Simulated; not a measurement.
# Wannier-function calculation of Si

Si (P6₃/mmc, 4 atoms in the cell), computed with DFT, PBE, plane waves, PAW, no spin polarisation.

The structure was built on a prototype by a generator. The geometry comes from this level: r2SCAN.

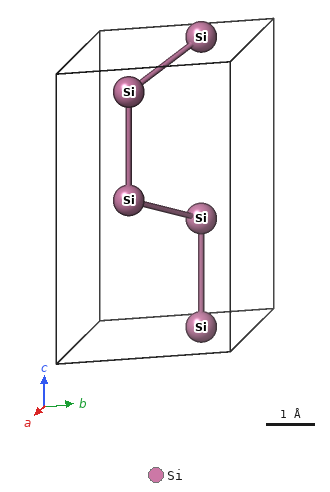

Figure 1. The input geometry (ball-and-stick view of the cell of the calculation, seen slightly off an axis). An atom can appear more than once, as a periodic image. Near neighbours in the periodic cell (some may lie outside the picture): Si has 4 Si at 2.35 to 2.37 Å.

Key numbers

- outcome: converged
- space group (tolerance 0.01 Å): P6₃/mmc (194)
- electrons treated: 16
- free energy: −2543.1660 eV
- total spread of the Wannier functions: 30.319 Å²
- Fermi energy: 6.416 eV
- gap on the k-point mesh: 0.42 eV
- hardware: 4 threads of Arm Neoverse V2, 24 GiB of memory available, shared host
- wall time: 10 s (CPU time 34 s)
- peak memory: 0.64 GiB

Notes

Settings chosen away from the usual ones: mesh.

Input file
```yaml
crystal:
  lattice:
    - [3.832129532, 0.0, 0.0]
    - [-1.916064766, 3.3187215253, 0.0]
    - [0.0, 0.0, 6.3412168948]
  atoms:
    - { symbol: Si, position: [0.3333333333, 0.6666666667, 0.0005609416] }
    - { symbol: Si, position: [0.6666666667, 0.3333333333, 0.5005609416] }
    - { symbol: Si, position: [0.3333333333, 0.6666666667, 0.3744390584] }
    - { symbol: Si, position: [0.6666666667, 0.3333333333, 0.8744390584] }
kpoints:
  mp_grid: { grid: [6, 6, 4] }
  band_path:
    path:
      - [[0.0, 0.0, 0.0], [0.5, 1.616333554311e-17, 2.681311257198e-19], [0.3333333333333, 0.3333333333333, 1.787540838132e-19], [0.0, 0.0, 0.0], [-1.13935728802e-37, 3.748227419751e-36, 0.5], [0.5, 1.613883798574e-17, 0.5], [0.3333333333333, 0.3333333333333, 0.5], [-1.13935728802e-37, 3.748227419751e-36, 0.5]]
      - [[0.5, 1.613883798574e-17, 0.5], [0.5, 1.616333554311e-17, 2.681311257198e-19]]
      - [[0.3333333333333, 0.3333333333333, 0.5], [0.3333333333333, 0.3333333333333, 1.787540838132e-19]]
    npoints: 10
hamiltonian:
  xc: pbe
scf:
  occupations: { method: fixed }
  n_extra_bands: 16
output:
  forces: false
  stress: false
  eigenvalues: true
  wannier:
    kmesh: [7, 7, 7]
    projections: [{ species: Si, l: s, shell: 3 }, { species: Si, l: p, shell: 3 }]
    minimise: true
    write_hr: true
    conv_tol: 1.0e-08
    max_iter: 1000
    disentanglement: { window: [-19.58, 22.84], frozen_window: [-1.58, 8.34] }
  write_density: true
  write_potential: true
  elf: true
  volumetric_format: npy
```

File wannier.win
```
! dft wannier90 interface
! projections by site (counted from 0) and shell: 0 3S, 1 3S, 2 3S, 3 3S, 0 3P, 1 3P, 2 3P, 3 3P
! states of the run's bands (counted from 1): 1-31
num_bands = 31
num_wann  = 16
num_iter  = 2000
conv_tol = 1e-8
conv_window = 5
dis_win_min = -19.58
dis_win_max = 22.84
dis_froz_min = -1.58
dis_froz_max = 8.34
dis_num_iter = 10000
guiding_centres = true
write_hr = true

begin unit_cell_cart
Ang
       3.8321295319973605                      0.0                      0.0
      -1.9160647659986803        3.318721525302286                      0.0
                      0.0                      0.0             6.3412168948
end unit_cell_cart

begin atoms_frac
Si        0.3333333333333333       0.6666666666666666             0.0005609416
Si        0.6666666666666666       0.3333333333333333             0.5005609416
Si        0.3333333333333333       0.6666666666666666             0.3744390584
Si        0.6666666666666666       0.3333333333333333             0.8744390584
end atoms_frac

mp_grid = 7 7 7
```

Command:
```bash
dft run input.yaml --threads 4 --pin off --max-ram 3686MiB --backend cpu --events-out ev --progress --plain --runs-dir out
```

The program's output
```
scf.n_extra_bands = 16 over 8 filled bands (N_el = 16.0): the run solves 24 bands
Engine: dft, aarch64-unknown-linux-gnu
Pseudopotentials: kind: paw
Pseudopotential: Si, paw, valence charge 4, recommended cutoff 420 eV (normal), Si.paw
Functional definition: PBE
  parameter kappa = 0.804
  parameter beta = 0.06672455060314922
  exchange = pbe_x(kappa = kappa, mu = beta*pi^2/3)
  correlation = pbe_c(beta = beta)
Crystal: 4 atoms, lattice volume = 80.646 Å³
Basis set: ecut = 420 eV, 1581 PW (Γ)
Bands: 24, of which v1, the nominal top of the filled ones, is band 8 counted from 1 (7 counted from 0)
Symmetry: 24 space group operations
Space group: P63/mmc (ITA 194), of the structure as read, at distance tolerance 4.3e-5 Å
k-points: 21 of 144
Non-local potential: Si, projectors of the file, l = 0: 2, l = 1: 2, l = 2: 2
PAW form: soft (Blöchl's): semilocal exchange-correlation on the pseudo side does not see the compensation charge
PAW one-centre angular grid: Si, 110 points (default); XC on 64 Gauss nodes
Initial density: superposition of atomic densities (neutral atoms: chi_scale 0, normalization atom), corrected by the library's trained network
Initial wavefunctions: pseudopotential atomic-orbital guess
Functional: x = pbe(κ = 0.804, μ = 0.2195149727645171), c = pbe(β = 0.06672455060314922)
SCF iter   1: F=—  HF=-2543.164823 eV  |F-HF|=—  |Δ(HF+E_count)|=         —  Δρ=1.21e-3  dr2=1.02e-3  ethr=1.77e-3  ⟨swp⟩=4.2  Hψ=2223  notcnv=0  defer=285
preconditioner: auto → none  [insulator: Δε(μ)=0.426 eV  Ē_g=12.562 eV  n_scr=10 (ndim 8)  ℏωp=16.5 eV  f_vac=0.000  ε∞_Penn≈2.7]
SCF iter   2: F=—  HF=-2543.165761 eV  |F-HF|=—  |Δ(HF+E_count)|=   9.37e-4  Δρ=5.28e-4  dr2=1.49e-4  ethr=6.34e-6  ⟨swp⟩=2.0  Hψ=865  notcnv=0  defer=290
SCF iter   3: F=—  HF=-2543.166001 eV  |F-HF|=—  |Δ(HF+E_count)|=   2.41e-4  Δρ=1.12e-4  dr2=6.35e-6  ethr=9.30e-7  ⟨swp⟩=2.0  Hψ=504  notcnv=0  defer=290
SCF iter   4: F=—  HF=-2543.166026 eV  |F-HF|=—  |Δ(HF+E_count)|=   2.44e-5  Δρ=1.40e-5  dr2=1.42e-7  ethr=3.97e-8  ⟨swp⟩=2.1  Hψ=457  notcnv=0  defer=211
iter 5 did not close the SCF: its close was put off for the readings that it lacked (scf_convergence_deferred on its scf_iter line)
SCF iter   5: F=-2543.166026 eV  HF=-2543.166026 eV  |F-HF|=1.07e-8  |Δ(HF+E_count)|=   5.89e-7  Δρ=2.16e-6  dr2=3.55e-9  ethr=8.86e-10  ⟨swp⟩=2.0  Hψ=472  notcnv=0  defer=215
SCF iter   6: F=-2543.166026 eV  HF=-2543.166026 eV  |F-HF|=5.82e-11  |Δ(HF+E_count)|=   1.26e-8  Δρ=1.85e-7  dr2=2.77e-11  ethr=2.22e-11  ⟨swp⟩=8.4  Hψ=3552  notcnv=0
SCF 1 converged in 6 iterations: F = -2543.166026 eV  dr2 = 2.77e-11
  greatest PAW one-centre occupation: 0.632 electrons in one spin orbital (limit 2), on the Si atom at site 3 (counted from 0), in its partial waves of l = 0
```

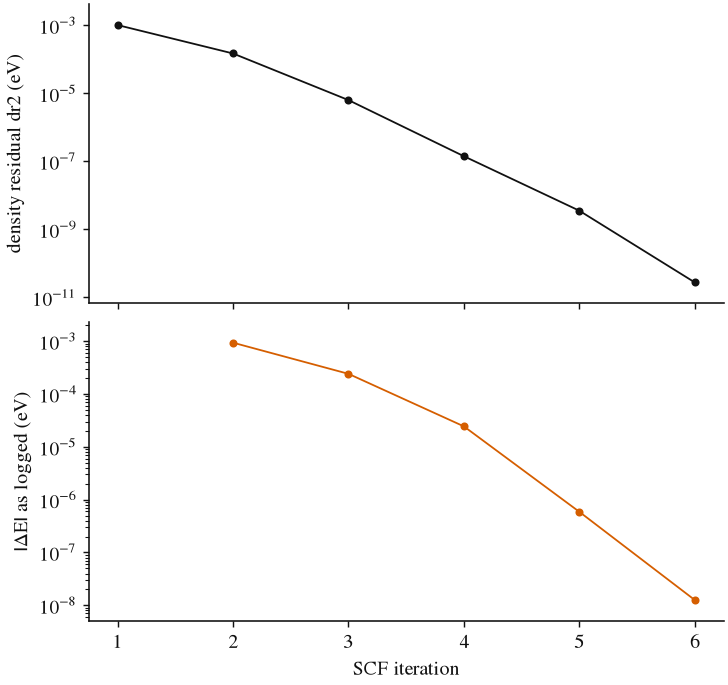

Figure 2. Convergence of the self-consistent field: density residual dr2 and size of the energy change against the SCF iteration. The residual falls at every step.

```
NSCF: frozen V_eff on 93 k-points
NSCF: frozen V_eff on 36 k-points
the Wannier pass solved 36 of the 343 points of its mesh, and has the states at the others by symmetry: states obtained by the crystal's operations at points that were solved too leave a residual of 1.44e-13 eV (read by the count's bands and the next), within 4.76e-6 eV
NSCF: frozen V_eff on 36 k-points
the Wannier pass solved 36 of the 343 points of its mesh, and has the states at the others by symmetry: states obtained by the crystal's operations at points that were solved too leave a residual of 3.08e-13 eV (read by the count's bands and the next), within 4.76e-6 eV
SCF converged after 6 iterations
Free energy (F): -2543.166026 eV
Harris-Foulkes:  -2543.166026 eV  (|F-HF|=5.82e-11)
Internal energy: -2543.166026 eV  (E = F + TS)
E sigma→0 (E₀):  -2543.166026 eV
Fermi energy:    6.415788 eV
--- Per-component energies (eV) ---
  E_band       = 17.887925
  E_kinetic    = 161.349094
  E_local      = -111.685937  (includes V_loc(G=0)·N_el)
  E_nonlocal   = 103.787973
  E_hartree    = 30.634682
  E_xc         = -220.664467
  E_vxc        = -186.869033  (∫ρ·V_xc dr)
  E_paw        = -2051.195819  (= ΣΔE_a)
  E_vpaw       = -9.963518  (= ΣTr[D̂ρ^β])
  E_aug_tail   = 0.000024  (compensation charges beyond the density's cutoff)
  E_ewald      = -455.391576
  E_smearing   = -0.000000  (= −TS)
  E_closure    = 0.000000  (closes the sum)
  Σ components = -2543.166026   (vs F -2543.166026, Δ=0.00e0)
--- Band table (eV; the first three rows and the last of 21) ---
  k-point 0: bands = ["-5.7680", "-3.4953", "-0.7931", "4.9050", "4.9050", "6.0584", "6.4158", "6.4158", "7.4502", "8.4198", "8.4198", "8.7318", "9.9046", "10.5784", "10.5784", "12.3437", "12.3437", "13.6262", "14.9162", "14.9162", "15.1742", "16.3502", "16.5687", "18.9708"]
  k-point 1: bands = ["-5.5673", "-4.1101", "0.1994", "4.4679", "5.0599", "5.0599", "6.0782", "6.0782", "7.6520", "8.7315", "8.7315", "8.9544", "10.1597", "10.1597", "10.8347", "12.9300", "12.9300", "13.9165", "15.3014", "15.3977", "15.3977", "15.8085", "16.2406", "17.6066"]
  k-point 2: bands = ["-4.9828", "-4.9828", "2.1784", "2.1784", "5.4943", "5.4943", "5.4943", "5.4943", "8.2235", "8.2235", "9.3945", "9.3945", "9.3945", "9.3945", "13.2032", "13.2032", "14.4238", "14.4238", "14.4238", "14.4238", "14.6262", "14.6262", "18.2314", "18.2314"]
  k-point 20: bands = ["-2.3314", "-2.3314", "-0.9959", "-0.9959", "1.9463", "1.9463", "4.4189", "4.4189", "7.9677", "7.9677", "10.0191", "10.0191", "12.4369", "12.4369", "12.7086", "12.7086", "13.4858", "13.4858", "17.8225", "17.8225", "18.5288", "18.5288", "21.0221", "21.0221"]
Wannier search: line search 1 of at most 1000: gauge-dependent spread (as the search counts it) 11.3536922 Å², largest recent change 4.1e0 Å² and fall left 9.7e-3 Å² against conv_tol 1.0e-8 Å², 0 stops escaped
```

File v_z.tsv
```
# z_ang	v_es[eV]	v_tot[eV]
# format = dft-planar-average/11
# xc	pbe
# density_cutoff_ev	1680
# datasets	Si=:simpson_from_first_knot:soft
# lattice	3.832129532	0.000000000	0.000000000
# lattice	-1.916064766	3.318721525	0.000000000
# lattice	0.000000000	0.000000000	6.341216895
# sites	4
# site	14	0.000000000	2.212481017	0.003557052
# site	14	1.916064766	1.106240508	3.174165500
# site	14	0.000000000	2.212481017	2.374399283
# site	14	1.916064766	1.106240508	5.545007731
0.000000	-3.381024e0	-1.440892e1
0.140916	-2.157789e0	-1.272908e1
0.281832	-5.739665e-1	-1.051538e1
0.422748	1.359766e0	-7.849299e0
0.563664	3.459099e0	-5.064456e0
0.704580	5.427411e0	-2.609371e0
0.845496	6.880860e0	-7.744297e-1
0.986412	7.736479e0	3.343538e-1
1.127327	8.141543e0	8.006547e-1
1.268243	8.113763e0	7.715008e-1
1.409159	7.656518e0	2.343592e-1
1.550075	6.734342e0	-9.646136e-1
1.690991	5.202963e0	-2.886241e0
1.831907	3.195849e0	-5.402994e0
1.972823	1.104715e0	-8.198141e0
2.113739	-7.940324e-1	-1.082103e1
2.254655	-2.327305e0	-1.296695e1
2.395571	-3.517660e0	-1.458744e1
2.536487	-4.504048e0	-1.582296e1
2.677403	-5.149002e0	-1.663636e1
2.818319	-5.256867e0	-1.677896e1
2.959235	-4.800060e0	-1.619045e1
3.100150	-3.911844e0	-1.508990e1
3.241066	-2.803731e0	-1.363015e1
3.381982	-1.417331e0	-1.169012e1
3.522898	3.594137e-1	-9.223662e0
3.663814	2.402777e0	-6.442649e0
3.804730	4.485660e0	-3.772306e0
3.945646	6.234201e0	-1.603925e0
4.086562	7.373518e0	-1.299102e-1
4.227478	7.990703e0	6.367196e-1
4.368394	8.183586e0	8.438256e-1
4.509310	7.936772e0	5.749988e-1
4.650226	7.263565e0	-2.736904e-1
4.791142	6.047092e0	-1.839376e0
4.932058	4.234733e0	-4.084626e0
5.072974	2.139448e0	-6.794081e0
5.213889	1.188411e-1	-9.555958e0
5.354805	-1.612174e0	-1.196298e1
5.495721	-2.953359e0	-1.383538e1
5.636637	-4.037681e0	-1.524703e1
5.777553	-4.885487e0	-1.629793e1
5.918469	-5.274945e0	-1.680314e1
6.059385	-5.095528e0	-1.656666e1
6.200301	-4.393996e0	-1.568733e1
```

File wannier.spreads.toml
```
omega_i_ang2 = 26.619074349178618
omega_d_ang2 = 0.1360368929545236
omega_od_ang2 = 3.5643539790956638
omega_total_ang2 = 30.319465221228803
least_projectability = 0.6803198348441444
b_vectors_match_mmn = true
n_iter = 27
converged = true
rejected_fitted_steps = 0
dis_converged = true
dis_n_iter = 291
dis_n_moved = 0
dis_level_miss = 0.010982870484580586

[[wannier]]
r = [2.5364850364591027, 0.7480406985374446, 5.298094563954987]
spread = 1.8910912440074412

[[wannier]]
r = [0.6204202704148513, 2.570680827355827, 0.2504702179428269]
spread = 1.8910912443178747

[[wannier]]
r = [0.6204202705005618, 2.5706808269360177, 2.127486117313881]
spread = 1.8910912444604886

[[wannier]]
r = [1.916064765849154, 1.822640128778452, 3.4210786655751577]
spread = 1.8910912444907737

[[wannier]]
r = [-0.000000000232992119587521, 1.4960813964803708, 2.1274861174169986]
spread = 1.8910912445323005

[[wannier]]
r = [1.9160647651872142, 1.8226401287237164, 5.298094564833867]
spread = 1.8910912446227286

[[wannier]]
r = [0.00000000036369216697017795, 1.496081396557217, 0.2504702181436492]
spread = 1.8910912447128938

[[wannier]]
r = [1.2956444956994506, 0.7480406981595612, 3.421078665513708]
spread = 1.8910912447826558

[[wannier]]
r = [2.536485036474188, 0.7480406983907238, 3.4210786655378467]
spread = 1.8910912449760815

[[wannier]]
r = [-0.6204202703764821, 2.570680827133572, 2.1274861175522086]
spread = 1.8910912451767086

[[wannier]]
r = [-0.6204202704383472, 2.570680826691821, 0.2504702183360189]
spread = 1.8910912451869502

[[wannier]]
r = [1.2956444954729496, 0.7480406979988403, 5.2980945657034]
spread = 1.8910912452101414

[[wannier]]
r = [1.9160647668606365, 1.1062405084867393, 6.280915909022976]
spread = 1.9065925711464047

[[wannier]]
r = [1.9160647659729226, 1.1062405083824283, 2.4382573212247896]
spread = 1.906592571166481

[[wannier]]
r = [0.0000000000441651608364702, 2.21248101691288, 3.1103074616513897]
spread = 1.906592571197745

[[wannier]]
r = [-0.0000000003324116323225634, 2.212481016887374, -0.7323511261334773]
spread = 1.9065925712386171

[[curvature_check]]
after_line_search = 14
omega_tilde_before_ang2 = 6.08015332329802
krylov_steps = 52
lowest_ritz_value_ang2 = -2.361257984895269
residual_ang2 = 1.6009649898694694e-17
settled = true
first_negative_step = 3
curvature_along_ang2 = -2.3604633981094088
angle_rad = 1.1011498753275692
omega_tilde_after_ang2 = 4.828693868023131
outcome = "escaped"

[[curvature_check]]
after_line_search = 27
omega_tilde_before_ang2 = 3.7003908720501872
krylov_steps = 57
lowest_ritz_value_ang2 = 1.7714965191832135
residual_ang2 = 2.002241612590866e-8
settled = true
outcome = "no-negative-curvature"
```

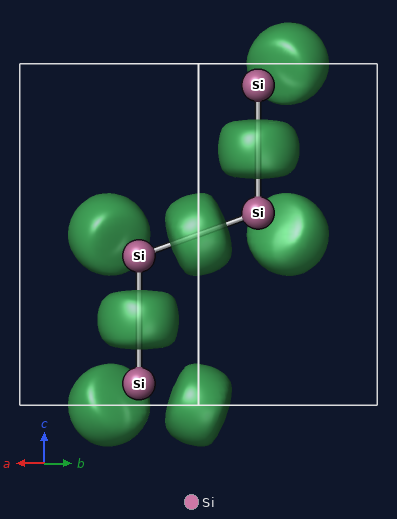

Figure 3. Isosurface of the ELF at 0.75 (green), seen along [110]. Only the valence region is drawn (cores and ρ < 0.01 e/Å³ removed). Sticks mark near contacts. The outline is the cell set on symmetry axes. Values along the shortest contacts: Si–Si (2.35 Å): the ELF peaks at about 0.95 between the atoms, which marks localised, shared-pair bonding. In a PAW calculation such maps are meaningful between the atoms, not at the nuclei.

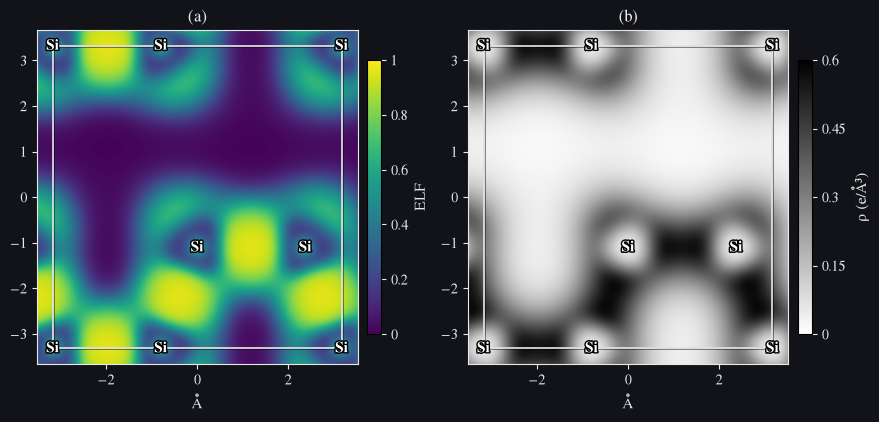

Figure 4. (a) ELF; (b) valence electron density on the (110) plane of the conventional cell. Si–Si (2.35 Å): ρ is about 0.57 e/Å³ halfway, a local maximum along the line; the ELF peaks at about 0.95 between the atoms, which marks a covalent bond. Away from the nuclei the density in this plane falls to 0.02 e/Å³ at its lowest.
